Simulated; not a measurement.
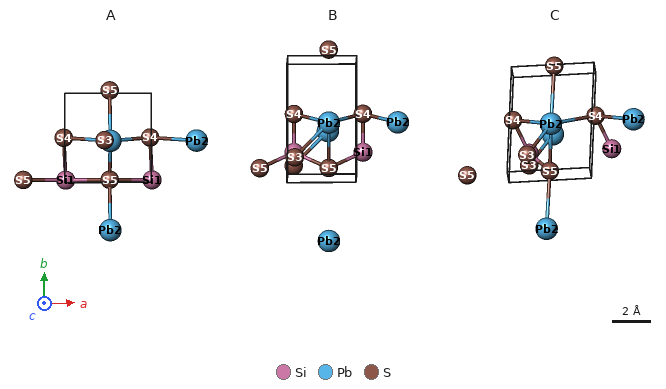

3 geometries from one relaxation of solid SiPbS$_{3}$ (built on the tetragonal perovskite type) (coarse preliminary run), in shuffled order. The picture is a ball-and-stick view of the cell of the calculation, seen along the c axis.

All numbers below come from DFT PBE, scalar-relativistic, plane waves, PAW. Settings: plane-wave cutoff 420 eV; k-point mesh 6 × 6 × 4; occupations gaussian; smearing width 0.1 eV; no spin polarisation; cell and atoms relaxed; force threshold 0.015 eV/Å; at most 120 steps.

> Put them in the order of the run, from the start to the converged end.

A, C, B. They are steps 0, 13, 38, at +4.287 eV per cell of the calculation, +0.623 eV per cell of the calculation relative to the last. S3 moves most relative to the cell: 2.61 Å along [−3 −3 −1]. Largest moves by element: S 2.61 Å, Si 1.47 Å, Pb 0.53 Å. The drawn cell changes as follows: a 4.606 → 3.679 Å (−20.1 %), b 4.763 → 6.320 Å (+32.7 %), c 6.087 → 5.919 Å (−2.8 %), α 91.3° → 83.4°, β 90.9° → 90.0°; the volume changes by +2.4 %. Near-neighbour distances that change, for instance: Pb2–S3 4.993 → 2.908 Å, Si1–S4 2.763 → 4.268 Å, Pb2–S5 3.047 → 4.115 Å, Si1–S3 3.128 → 2.084 Å. New bonds form, among them: Pb2–S3 (4.99 → 2.91 Å), Si1–S3 (3.13 → 2.08 Å). Bond angles that change, for instance: S3–Pb2–S5 123.0° → 73.1°, S4–Pb2–S4 113.7° → 76.6°, Pb2–S4–Pb2 113.7° → 76.6°. The space group stays P1 (No. 1). Over 34 accepted moves (38 points after the start) the energy falls by 4.287 eV per cell of the calculation. The largest force component goes from 1.9 to 0.0089 eV/Å. The pressure goes from −0.10 to 0.00 GPa. The line search rejected the trial steps at points 17, 36 of the run. At 2 points the geometry stayed and the basis and grid were re-selected for the new cell (energy shift of 27.5 meV per cell of the calculation at most each time). Cost: 18 min on 1 thread of Arm Neoverse V1, on a shared host, peak memory 0.46 GiB.

Limits of the set-up: layers or molecules are held without a dispersion correction, so their spacing is unreliable.
